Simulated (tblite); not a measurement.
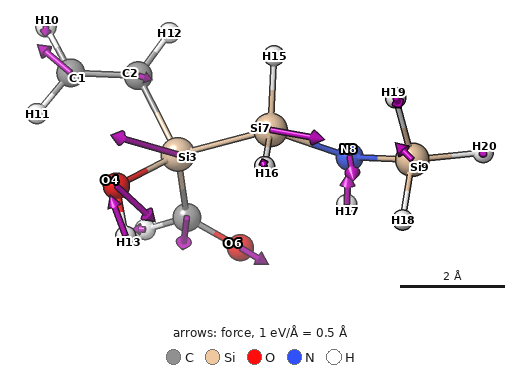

Starting geometry of C₃H₁₁NO₂Si₃ with the computed forces as purple arrows. A ball-and-stick model, seen at a tilt.

The calculation used tblite, GFN2-xTB geometry optimisation, gas phase. 

Question: What follows when this structure is relaxed?

Answer: It isn't relaxed: the largest force vector, on a Si atom, is 3.31 eV/Å. The final displacements have little in common with the starting forces (cosine between the two patterns 0.13). Over 195 geometry steps the energy falls by 107.6 kJ/mol. An H atom moves most after the best rigid fit: 1.06 Å. By element the largest moves are H 1.06 Å, Si 0.70 Å, O 0.65 Å, N 0.57 Å, C 0.38 Å. Near-neighbour distances that change, for instance: Si–Si 2.177 → 2.304 Å, C–Si 1.811 → 1.930 Å, O–Si 1.719 → 1.639 Å, N–Si 1.806 → 1.732 Å. Bond angles that change, for instance: Si–N–Si 106.5° → 128.7°, Si–O–H 108.2° → 123.5°, Si–Si–N 115.7° → 105.9°. Among other motions, groups turn about C–Si by about 45°, C–Si by about 35°, O–Si by about 30°.

Time and hardware: the GFN2-xTB geometry optimisation behind this (20 atoms in its input) took 3.7 s of wall time on one thread of Arm Neoverse N1, with a peak memory of 0.18 GiB. The host was shared with other jobs, which can slow a run.
